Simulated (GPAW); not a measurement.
## Near-edge structure at the K K edge of KCrF3 (P4/mmm)

Aim: the near-edge shape at the K K edge of KCrF3 (P4/mmm), and what the core hole does to it.

Program: GPAW 26.7.0. Level of theory: X-ray absorption from dipole matrix elements to empty bands, plane-wave PAW LDA+U. Results are calculated unless marked as measured.

## 1. The starting structure

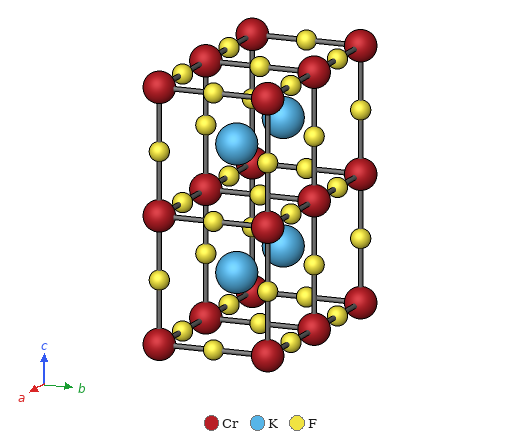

The starting structure, seen slightly off an axis (chromium red, potassium blue, fluorine yellow). 2×1×2 cells are drawn. Some periodic images of atoms are drawn too.

As a file:

```
Cr K F
1.0
     4.09361    0.00000    0.00000
     0.00000    4.09361    0.00000
     0.00000    0.00000    4.60064
Cr K F
1 1 3
Direct
  0.00000 0.00000 0.00000
  0.50000 0.50000 0.50000
  0.50000 0.00000 0.00000
  0.00000 0.50000 0.00000
  0.00000 0.00000 0.50000
```

## 2. Ground state of the crystal

A plain self-consistent run shows whether there is a gap and which moments survive; both decide the set-up of the core-hole run.

File scf.py:

```python
import numpy as np
from ase import Atoms
from ase.parallel import parprint, paropen
from gpaw import GPAW, PW, FermiDirac, Mixer, MixerDif, setup_paths
from gpaw.test import gen
setup_paths.insert(0, '.')
gen('K', name='nch1s', xcname='LDA', corehole=(1, 0, 0), write_xml=True)
from gpaw.mpi import world
world.barrier()

atoms = Atoms('CrKF3',
    cell=[[4.09361, 0, 0],
     [0, 4.09361, 0],
     [0, 0, 4.600637]],
    scaled_positions=[[0, 0, 0],
     [0.5, 0.5, 0.5],
     [0.5, 0, 0],
     [0, 0.5, 0],
     [0, 0, 0.5]],
    magmoms=[3.0, 0.0, 0.0, 0.0, 0.0],
    pbc=True)
atoms.calc = calc = GPAW(legacy_gpaw=True, mode=PW(500), xc='LDA', setups={'Cr': ':d,3', 1: 'nch1s'},
    kpts={'size': (6, 6, 6), 'gamma': True}, occupations=FermiDirac(0.05),
    charge=0, mixer=MixerDif(0.05, 8, 50), maxiter=150,
    convergence={'density': 0.0001}, txt='scf.txt')
energy = atoms.get_potential_energy() + calc.get_reference_energy()
ef = calc.get_fermi_level()
out = dict(energy=energy, fermi=ef, forces=atoms.get_forces().tolist(), magmoms=atoms.get_magnetic_moments().tolist())
parprint(f'all-electron energy {energy:.4f} eV, Fermi level {ef:.4f} eV')
ev = np.array([[calc.get_eigenvalues(k, s) for k in range(len(calc.get_ibz_k_points()))] for s in range(calc.get_number_of_spins())])
out['homo'], out['lumo'], out['counts'] = ev[ev < ef].max(), ev[ev > ef].min(), sorted(set((ev < ef).sum((0, 2)).tolist()))
out['filled'] = (ev[:, 0] < ef).sum(1).tolist()
import json
with paropen('out.json', 'w') as f:
    json.dump(out, f)
```

On the command line:

```bash
$ OMP_NUM_THREADS=1 mpirun -n 4 gpaw python scf.py
```

Numbers of over 12 decimals in the logs are rounded to 6 here.

The program printed:

```text
Input parameters:
  convergence: {density: 0.0001}
  kpts: {gamma: True,
         size: (6, 6, 6)}
  maxiter: 150
  mixer: {backend: pulay,
          beta: 0.05,
          method: difference,
          nmaxold: 8,
          weight: 50}
  mode: {ecut: 500.0,
         name: pw}
  occupations: {fixmagmom: False,
                name: fermi-dirac,
                width: 0.05}
  setups: {1: nch1s,
           Cr: :d,3}

Initialize ...

[... PAW data sets ...]

Reference energy: -52964.229724  # eV

Spin-polarized calculation.
Initial magnetic moment: 3.000000

[... convergence settings ...]
Symmetries present (total): 16
  [... symmetry matrices ...]

216 k-points: 6 x 6 x 6 Monkhorst-Pack grid + [1/12,1/12,1/12]
40 k-points in the irreducible part of the Brillouin zone
       k-points in crystal coordinates                weights
   0:     0.00000000    0.00000000    0.00000000          1/216
   1:     0.00000000    0.00000000    0.16666667          2/216
   2:     0.00000000    0.00000000    0.33333333          2/216
   3:     0.00000000    0.00000000    0.50000000          1/216
   4:     0.16666667    0.00000000    0.00000000          4/216
   5:     0.16666667    0.00000000    0.16666667          8/216
   6:     0.16666667    0.00000000    0.33333333          8/216
   7:     0.16666667    0.00000000    0.50000000          4/216
   8:     0.16666667    0.16666667    0.00000000          4/216
   9:     0.16666667    0.16666667    0.16666667          8/216
          ...
  39:     0.50000000    0.50000000    0.50000000          1/216

Wave functions: Plane wave expansion
  Cutoff energy: 500.000 eV
  Number of coefficients (min, max): 1928, 1981
  Pulay-stress correction: 0.000000 eV/Ang^3 (de/decut=0.000000)
  Using FFTW library
  Wavefunction extrapolation:
    Improved wavefunction reuse through dual PAW basis

Occupation numbers: Fermi-Dirac:
  width: 0.0500  # eV

Eigensolver
   Davidson(niter=2)

Densities:
  Coarse grid: 24*24*24 grid
  Fine grid: 48*48*48 grid
  Total Charge: 0.000000

Density mixing:
  Method: difference
  Backend: pulay
  Linear mixing parameter: 0.05
  old densities: 8
  Width of damping distribution: 1.1
  Damping of long wavelength oscillations: 50

[... Hamiltonian set-up ...]
Number of atoms: 5
Number of atomic orbitals: 26
Number of bands in calculation: 26
Number of valence electrons: 36
Bands to converge: occupied

... initialized

Initializing position-dependent things.

Density initialized from atomic densities
Creating initial wave functions:
  26 bands from LCAO basis set

Positions:
   0 Cr     0.000000    0.000000    0.000000    ( 0.0000,  0.0000,  3.0000)
   1 K      2.046805    2.046805    2.300318    ( 0.0000,  0.0000,  0.0000)
   2 F      2.046805    0.000000    0.000000    ( 0.0000,  0.0000,  0.0000)
   3 F      0.000000    2.046805    0.000000    ( 0.0000,  0.0000,  0.0000)
   4 F      0.000000    0.000000    2.300318    ( 0.0000,  0.0000,  0.0000)

Unit cell:
           periodic     x           y           z      points  spacing
  1. axis:    yes    4.093610    0.000000    0.000000    24     0.1706
  2. axis:    yes    0.000000    4.093610    0.000000    24     0.1706
  3. axis:    yes    0.000000    0.000000    4.600637    24     0.1917

  Lengths:   4.093610   4.093610   4.600637
  Angles:   90.000000  90.000000  90.000000

Effective grid spacing dv^(1/3) = 0.1773

iter:   1   -29.476312                   +2.9941
iter:   2   -30.806858   -0.85  -1.25    +3.6982
iter:   3   -30.657901   -1.37  -1.27    +4.0039
iter:   4   -30.187347   -1.12  -1.33    +4.0032
iter:   5   -30.209557   -2.30  -1.51    +4.0011
iter:   6   -30.355548   -1.64  -1.56    +3.9980
iter:   7   -30.385992   -1.52  -2.20    +3.9993
iter:   8   -30.350447   -2.50  -1.93    +4.0000
iter:   9   -30.352785   -2.70  -1.98    +3.9999
iter:  10   -30.348856c  -3.00  -1.98    +4.0000
iter:  11   -30.285649   -1.64  -1.99    +4.0000
iter:  12   -30.291628   -2.60  -2.49    +4.0000
iter:  13   -30.291072c  -3.46  -2.36    +4.0000
iter:  14   -30.286710c  -3.52  -2.38    +4.0000
iter:  15   -30.285829c  -3.97  -2.50    +4.0000
iter:  16   -30.281109c  -3.39  -2.56    +4.0000
iter:  17   -30.280788c  -4.28  -2.86    +4.0000
iter:  18   -30.280329c  -4.46  -2.92    +4.0000
[...]
iter:  23   -30.279966c  -5.47  -3.80    +4.0000
iter:  24   -30.279959c  -6.18  -3.92    +4.0000
iter:  25   -30.279955c  -6.00  -3.96    +4.0000
iter:  26   -30.279962c  -5.48  -4.30c   +4.0000
iter:  27   -30.279955c  -5.82  -4.28c   +4.0000
iter:  28   -30.279954c  -6.43  -4.40c   +4.0000
iter:  29   -30.279954c  -7.39  -4.64c   +4.0000
iter:  30   -30.279954c  -7.35  -4.71c   +4.0000
iter:  31   -30.279954c  -7.77c -4.76c   +4.0000

Converged after 31 iterations.

Dipole moment: (0.000000, 0.000000, 0.000000) |e|*Ang

Total magnetic moment: (0.000000, 0.000000, 4.000000)
Local magnetic moments:
   0 Cr ( 0.000000,  0.000000,  3.570261)
   1 K  ( 0.000000,  0.000000,  0.000006)
   2 F  ( 0.000000,  0.000000,  0.010423)
   3 F  ( 0.000000,  0.000000,  0.010423)
   4 F  ( 0.000000,  0.000000,  0.038714)

Energy contributions relative to reference atoms: (reference = -52964.229724)

Kinetic:        +19.031149
Potential:      -21.041517
External:        +0.000000
XC:             -28.373924
Entropy (-ST):   -0.000000
Local:           +0.104337
SIC:             +0.000000
--------------------------
Free energy:    -30.279954
Extrapolated:   -30.279954

Spin contamination: 0.023243 electrons
Showing only first 2 kpts
                      Up                     Down
 Kpt  Band  Eigenvalues  Occupancy  Eigenvalues  Occupancy
  0    16      0.49596    1.00000      5.46645    0.00000
  0    17      1.09857    1.00000      7.14544    0.00000
  0    18      1.09857    1.00000      7.47990    0.00000
  0    19      1.69933    1.00000      7.47990    0.00000

  1    16      0.49763    1.00000      5.86099    0.00000
  1    17      1.21935    1.00000      7.16354    0.00000
  1    18      1.21935    1.00000      7.59664    0.00000
  1    19      2.06501    1.00000      7.59664    0.00000

Fermi level: 4.30653

Gap: 1.351 eV
Transition (v -> c):
  (s=0, k=39, n=19, [0.50, 0.50, 0.50]) -> (s=0, k=0, n=20, [0.00, 0.00, 0.00])
Direct/indirect transitions are different
Direct gap: 2.238 eV
Transition at: (s=0, k=3, n=19, [0.00, 0.00, 0.50])

Forces in eV/Ang:
  0 Cr    0.00000    0.00000    0.00000
  1 K     0.00000    0.00000    0.00000
  2 F     0.00000    0.00000    0.00000
  3 F     0.00000   -0.00000    0.00000
  4 F    -0.00000   -0.00000    0.00000
Scalar-relativistic atomic LDA calculation for K (Potassium, Z=19)
Core hole in 1s state (1s occupation: 2.0)
600 radial gridpoints.
|------------------------------------------------|
|------------------------------------------------|
[... the atom generator's iteration count ...]

Energy contributions:
-------------------------
Kinetic:     +603.629459
XC:           -31.781403
Potential:  -1172.356607
-------------------------
Total:       -600.508551

state      eigenvalue         ekin         rmax
-----------------------------------------------
1s^2.0 :  -129.023652   173.465960        0.053
2s^2.0 :   -12.943555    28.374506        0.319
2p^6.0 :   -10.290743    27.445434        0.263
3s^2.0 :    -1.292727     5.171372        1.076
3p^6.0 :    -0.692304     4.089400        1.153
4s^1.0 :    -0.089213     0.396780        4.027
-----------------------------------------------
(units: Bohr and Hartree)

Generating PAW setup
Kinetic energy of the core from tauc = 570.654399
Cutoffs:
rc(s)=2.120
rc(p)=2.090
rc(d)=1.770
rc(vbar)=2.070
rc(comp)=2.090
rc(nct)=2.120

Kinetic energy of the core states: 568.353535
Charge: 0.0
Core electrons: 10.0
Valence electrons: 9.0
Pseudo-core charge: 0.000523
Shape function alpha=2.289
Pseudo-electron charge 7.262086
state    eigenvalue         norm
--------------------------------
3s(2) :    -1.292727     0.968078
4s(1) :    -0.089213     0.996153
3p(6) :    -0.692304     0.721542
*p    :     0.307696
*d    :     0.000000
--------------------------------

Diagonalizing with gridspacing h=0.050

state   all-electron     PAW
-------------------------------
3s:      -1.292727    -1.293301
3p:      -0.692304    -0.693571
*d:                    0.006385
*f:                    0.053587
-------------------------------
all-electron energy -52994.5097 eV, Fermi level 4.3065 eV
```

Elapsed: 38 s, on 4 MPI ranks of Arm Neoverse V2, shared host; peak memory 0.24 GiB.

The mesh shows a gap of 1.35 eV, so the hole is first treated in a charged cell, without the excited electron.

Site moments (μB): 3.57, 0.00, 0.01, 0.01, 0.04.

## 3. Spectrum without a core hole, K atom 2

Without a hole the spectrum is the empty density of states of the right symmetry on the absorber, weighted by matrix elements. It needs only the small cell and serves as the baseline. The data set with a hole of occupation 0 only carries the core orbital.

The absorber has 4 F at 2.89 Å and 8 F at 3.08 Å (distorted cuboctahedral, site symmetry 4/mmm).

File xas.py:

```python
import numpy as np
from ase import Atoms
from ase.parallel import parprint, paropen
from gpaw import GPAW, PW, FermiDirac, Mixer, MixerDif, setup_paths
from gpaw.test import gen
setup_paths.insert(0, '.')
gen('K', name='nch1s', xcname='LDA', corehole=(1, 0, 0), write_xml=True)
from gpaw.mpi import world
world.barrier()

atoms = Atoms('CrKF3',
    cell=[[4.09361, 0, 0],
     [0, 4.09361, 0],
     [0, 0, 4.600637]],
    scaled_positions=[[0, 0, 0],
     [0.5, 0.5, 0.5],
     [0.5, 0, 0],
     [0, 0.5, 0],
     [0, 0, 0.5]],
    magmoms=[3.0, 0.0, 0.0, 0.0, 0.0],
    pbc=True)
atoms.calc = calc = GPAW(legacy_gpaw=True, mode=PW(500), xc='LDA', setups={'Cr': ':d,3', 1: 'nch1s'},
    kpts={'size': (6, 6, 6), 'gamma': True}, occupations=FermiDirac(0.02),
    charge=0, mixer=MixerDif(0.05, 8, 50), maxiter=150,
    convergence={'density': 0.0001}, txt='scf.txt')
energy = atoms.get_potential_energy() + calc.get_reference_energy()
ef = calc.get_fermi_level()
out = dict(energy=energy, fermi=ef, forces=atoms.get_forces().tolist(), magmoms=atoms.get_magnetic_moments().tolist())
parprint(f'all-electron energy {energy:.4f} eV, Fermi level {ef:.4f} eV')
ev = np.array([[calc.get_eigenvalues(k, s) for k in range(len(calc.get_ibz_k_points()))] for s in range(calc.get_number_of_spins())])
out['homo'], out['lumo'], out['counts'] = ev[ev < ef].max(), ev[ev > ef].min(), sorted(set((ev < ef).sum((0, 2)).tolist()))
out['filled'] = (ev[:, 0] < ef).sum(1).tolist()

from ase.units import Ha
from gpaw.xas import dipole_matrix_elements
nb = int(calc.get_number_of_electrons() / 2) + 54
top, nb = nb, nb + 8 + nb // 12
nscf = calc.fixed_density(kpts={'size': (6, 6, 5), 'gamma': True}, nbands=nb,
    convergence={'bands': top, 'eigenstates': 1e-5}, maxiter=60, txt='nscf.txt')
cell = atoms.cell.array
ops = [cell.T @ U.T @ np.linalg.inv(cell.T) for U in nscf.wfs.kd.symmetry.op_scc]
filled = [20, 16]  # bands filled in the ground state, by spin
E = np.arange(-25, 34, 0.1)
fwhm = np.interp(E, [4, 25], [0.9, 3.5])
Y, X, zero, highest = 0, 0, 1e9, 1e9
for spin in range(nscf.get_number_of_spins()):
    wfs = nscf.wfs
    A = dipole_matrix_elements(wfs.setups[1])
    eps = np.zeros((wfs.kd.nibzkpts, nb))
    d = np.zeros((3, A.shape[1], wfs.kd.nibzkpts, nb), complex)
    for kpt in wfs.kpt_u:
        if kpt.s == spin and 1 in kpt.P_ani:
            eps[kpt.k] = kpt.eps_n * Ha
            d[:, :, kpt.k] = (kpt.weight * wfs.nspins / 2) ** 0.5 * np.inner(A, kpt.P_ani[1])
    world.sum(eps)
    world.sum(d)
    T = np.einsum('amkn,bmkn->abkn', d, d.conj()).real
    T = sum(np.einsum('ai,ijkn,bj->abkn', R, T, R) for R in ops) / len(ops)
    empty = np.ones_like(eps, bool) & (np.arange(nb) >= filled[spin])
    zero, highest = min(zero, eps[empty].min()), min(highest, eps[:, top - 1].min())
    lines = [(eps, T, empty)] if spin == 0 else lines + [(eps, T, empty)]
for eps, T, empty in lines:
    f = np.einsum('aakn->akn', T).reshape(3, -1)
    x = eps.ravel() - zero
    w = np.interp(x, E, fwhm) / 2.35482
    g = np.exp(-0.5 * ((E[:, None] - x) / w) ** 2) / (w * (2 * np.pi) ** 0.5)
    Y = Y + (f * empty.ravel()) @ g.T
    X = X + (f * ~empty.ravel()) @ g.T
out.update(E=E.round(2).tolist(), xas=Y.tolist(), xes=X.tolist(), zero=zero, valid=highest - zero, nk=len(eps), nb=nb)
for i in range(0, len(E), 10):
    parprint(f'{E[i]:7.2f}', *(f'{v:10.3e}' for v in Y[:, i]))
import json
with paropen('out.json', 'w') as f:
    json.dump(out, f)
```

On the command line:

```bash
$ OMP_NUM_THREADS=1 mpirun -n 4 gpaw python xas.py
```

The program printed:

```text
Input parameters:
  convergence: {density: 0.0001}
  kpts: {gamma: True,
         size: (6, 6, 6)}
  maxiter: 150
  mixer: {backend: pulay,
          beta: 0.05,
          method: difference,
          nmaxold: 8,
          weight: 50}
  mode: {ecut: 500.0,
         name: pw}
  occupations: {fixmagmom: False,
                name: fermi-dirac,
                width: 0.02}
  setups: {1: nch1s,
           Cr: :d,3}

[...]
3s:      -1.292727    -1.293301
3p:      -0.692304    -0.693571
*d:                    0.006385
*f:                    0.053587
-------------------------------
all-electron energy -52994.5097 eV, Fermi level 4.3728 eV
 -25.00 5.142e-254 5.142e-254 9.757e-254
 -24.00 2.983e-244 2.983e-244 5.644e-244
 -23.00 1.102e-234 1.102e-234 2.077e-234
 -22.00 2.591e-225 2.591e-225 4.866e-225
[...]
32.00  3.549e-06  3.549e-06  4.273e-06
  33.00  3.130e-06  3.130e-06  3.335e-06
[key lines of the parts left out:]
Converged after 39 iterations.
Dipole moment: (-0.000000, -0.000000, 0.000000) |e|*Ang
Free energy:    -30.279954
Fermi level: 4.37283
```

It took 78 s on 4 MPI ranks; peak memory 0.35 GiB; 5.2 min of CPU time.

The K K spectrum, K atom 2, no core hole (energy from the lowest empty level; intensity scaled to a mean of 1 over the first 20 eV; polarised curves are means over the symmetry-equivalent atoms):

```
E (eV)  isotropic  ε ⊥ c  ε ∥ c
  -2.0       0.00   0.00   0.00
  -0.5       0.00   0.00   0.00
   1.0       0.06   0.07   0.05
   2.5       0.36   0.36   0.37
   4.0       0.86   0.81   0.96
   5.5       0.84   1.01   0.50
   7.0       0.93   0.68   1.42
   8.5       1.95   1.27   3.31
  10.0       2.52   2.88   1.80
  11.5       1.65   2.21   0.54
  13.0       0.70   0.81   0.49
  14.5       0.54   0.41   0.81
  16.0       0.77   0.66   0.99
  17.5       1.04   1.07   0.98
  19.0       0.98   1.06   0.82
  20.5       0.95   1.03   0.79
  22.0       0.92   0.98   0.81
  23.5       0.79   0.80   0.77
  25.0       0.70   0.63   0.83
  26.5       0.78   0.65   1.04
  28.0       1.13   0.95   1.48
  29.5       1.65   1.45   2.05
  31.0       1.93   1.76   2.27
```

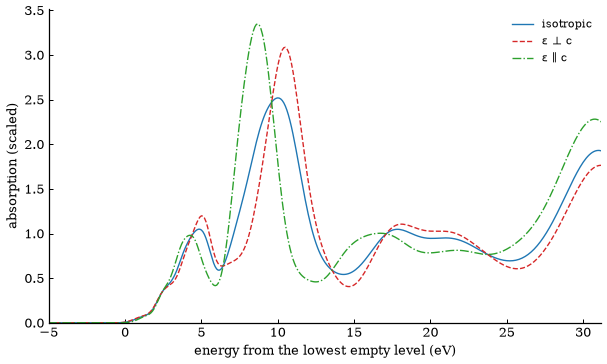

The K K edge, K atom 2, no core hole: main maxima at 4.9, 10.0 and 17.8 eV.

Main maxima below 30 eV (height): 4.9 eV (1.05), 10.0 eV (2.52) and 17.8 eV (1.05). A K edge sees empty p states on the absorber.

The same matrix elements for filled bands give the K K emission of K atom 2 (ground-state approximation; energy from the lowest empty level, largest value 1):

```
E (eV)  emission
 -24.0      0.00
 -22.5      0.00
 -21.0      0.00
 -19.5      0.00
 -18.0      0.00
 -16.5      0.00
 -15.0      1.00
 -13.5      0.00
 -12.0      0.00
 -10.5      0.00
  -9.0      0.00
  -7.5      0.01
  -6.0      0.01
  -4.5      0.00
  -3.0      0.00
  -1.5      0.00
   0.0      0.00
   1.5      0.00
   3.0      0.00
```

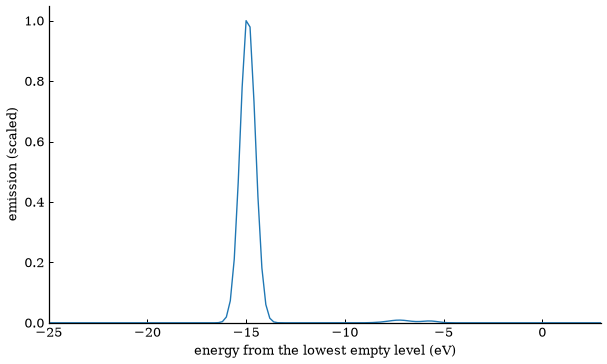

X-ray emission from the filled bands.

Emission maxima: -15.0 eV (1.00).

## 4. Reference energy of the supercell

The photon energy needs a difference of total energies, so the cell and mesh of the coming hole run are first run without a hole.

Changes to scf.py since step 2:

```diff
@@ -10,15 +10,30 @@
 
-atoms = Atoms('CrKF3',
-    cell=[[4.09361, 0, 0],
-     [0, 4.09361, 0],
-     [0, 0, 4.600637]],
+atoms = Atoms('Cr4K4F12',
+    cell=[[4.09361, 4.09361, 4.600637],
+     [-4.09361, 4.09361, -4.600637],
+     [-4.09361, 4.09361, 4.600637]],
     scaled_positions=[[0, 0, 0],
-     [0.5, 0.5, 0.5],
+     [0.5, 0.5, 0],
+     [0, 0.5, 0.5],
+     [0.5, 0, 0.5],
      [0.5, 0, 0],
      [0, 0.5, 0],
-     [0, 0, 0.5]],
-    magmoms=[3.0, 0.0, 0.0, 0.0, 0.0],
+     [0.5, 0.5, 0.5],
+     [0, 0, 0.5],
+     [0.25, 0, 0.75],
+     [0.75, 0.5, 0.75],
+     [0.25, 0.5, 0.25],
+     [0.75, 0, 0.25],
+     [0.25, 0.25, 0],
+     [0.75, 0.75, 0],
+     [0.25, 0.75, 0.5],
+     [0.75, 0.25, 0.5],
+     [0, 0.75, 0.25],
+     [0.5, 0.25, 0.25],
+     [0, 0.25, 0.75],
+     [0.5, 0.75, 0.75]],
+    magmoms=[3.0, 3.0, 3.0, 3.0, 0.0, 0.0, 0.0, 0.0, 0.0, 0.0, 0.0, 0.0, 0.0, 0.0, 0.0, 0.0, 0.0, 0.0, 0.0, 0.0],
     pbc=True)
-atoms.calc = calc = GPAW(legacy_gpaw=True, mode=PW(500), xc='LDA', setups={'Cr': ':d,3', 1: 'nch1s'},
-    kpts={'size': (6, 6, 6), 'gamma': True}, occupations=FermiDirac(0.05),
+atoms.calc = calc = GPAW(legacy_gpaw=True, mode=PW(500), xc='LDA', setups={'Cr': ':d,3', 4: 'nch1s'},
+    kpts={'size': (3, 3, 3), 'gamma': True}, occupations=FermiDirac(0.02),
     charge=0, mixer=MixerDif(0.05, 8, 50), maxiter=150,
```

On the command line:

```bash
$ OMP_NUM_THREADS=1 mpirun -n 4 gpaw python scf.py
```

The program printed:

```text
Input parameters:
  convergence: {density: 0.0001}
  kpts: {gamma: True,
         size: (3, 3, 3)}
  maxiter: 150
  mixer: {backend: pulay,
          beta: 0.05,
          method: difference,
          nmaxold: 8,
          weight: 50}
  mode: {ecut: 500.0,
         name: pw}
  occupations: {fixmagmom: False,
                name: fermi-dirac,
                width: 0.02}
  setups: {4: nch1s,
           Cr: :d,3}

[...]
3s(2) :    -1.292727     0.968078
4s(1) :    -0.089213     0.996153
3p(6) :    -0.692304     0.721542
*p    :     0.307696
*d    :     0.000000
--------------------------------

Diagonalizing with gridspacing h=0.050

state   all-electron     PAW
-------------------------------
3s:      -1.292727    -1.293301
3p:      -0.692304    -0.693571
*d:                    0.006385
*f:                    0.053587
-------------------------------
all-electron energy -211978.0435 eV, Fermi level 4.4027 eV
[key lines of the parts left out:]
Converged after 32 iterations.
Dipole moment: (-0.000000, -0.000000, 0.000000) |e|*Ang
Free energy:   -121.124647
Fermi level: 4.40274
```

Elapsed: 4.4 min, on 4 MPI ranks; peak memory 0.41 GiB; 17 min of CPU time.

Reference energy: -211978.043 eV with the cores included.

(Continued in part 2 of 3.)

[Banner, clock and machine lines of the logs are left out without a mark of their own.]

[Logs are printed without paths, hosts, clocks, repeated set-up lines and the standing remarks that a program may print on its own settings, such as how far it seeks lower states.]

[Hosts, paths, dates, database ids (printed as entryN), source tags and the programs' standing remarks are cut or masked in the printed files.]

[Lists of maxima count a maximum above −3 eV only where it reaches 4 % of the highest in the window and stands out from its surroundings by 2 % of it (1.5 % where it reaches 55 %); shoulders and weaker maxima are passed over, and of the rest the first, up to two pre-edge ones and the few strongest are named.]
